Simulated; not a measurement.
# SiS₂, GeS₂ and SnS₂ side by side

SiS₂, GeS₂ and SnS₂ in single layers of one structure, each computed with PBE. They differ in one element alone, Si, Ge and Sn, which stand in one column of the periodic table. Each panel has its zero at its own valence-band top.

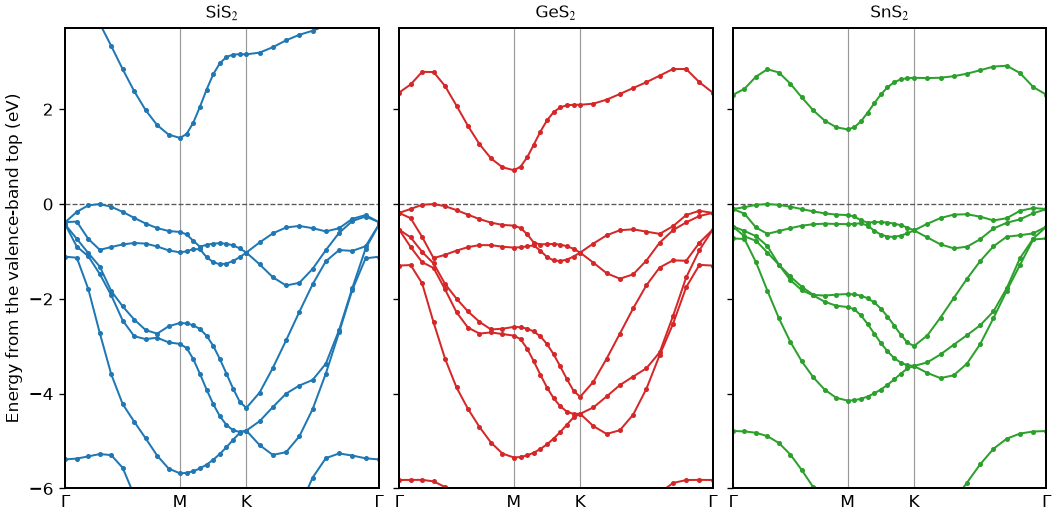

```
compound  a (Å)  gap on the path (eV)      kind                                     valence top  conduction bottom
    SiS₂   3.30                  1.39  indirect  between Γ and M (about 30 % of the way from Γ)                  M
    GeS₂   3.41                  0.71  indirect  between Γ and M (about 30 % of the way from Γ)                  M
    SnS₂   3.70                  1.57  indirect  between Γ and M (about 30 % of the way from Γ)                  M
```

The gap doesn't follow the column: SiS₂ has 1.39 eV, GeS₂ has 0.71 eV and SnS₂ has 1.57 eV. All three gaps are indirect on this path. Spin–orbit coupling is left out, which matters most for the heaviest of them.

What the underlying runs cost (SCF and bands, PBE, 3 atoms, k-mesh 6×6×1, cutoff 420 eV), on shared hosts:

| formula | hardware | wall time |
| --- | --- | --- |
| SiS2 | 4 threads of Arm Neoverse V1 | 1.6 s |
| GeS2 | 4 threads of AMD EPYC 7R43 (Zen 3) | 1.5 s |
| SnS2 | 8 threads of Intel Xeon 6975P-C (Granite Rapids) | 1.5 s |
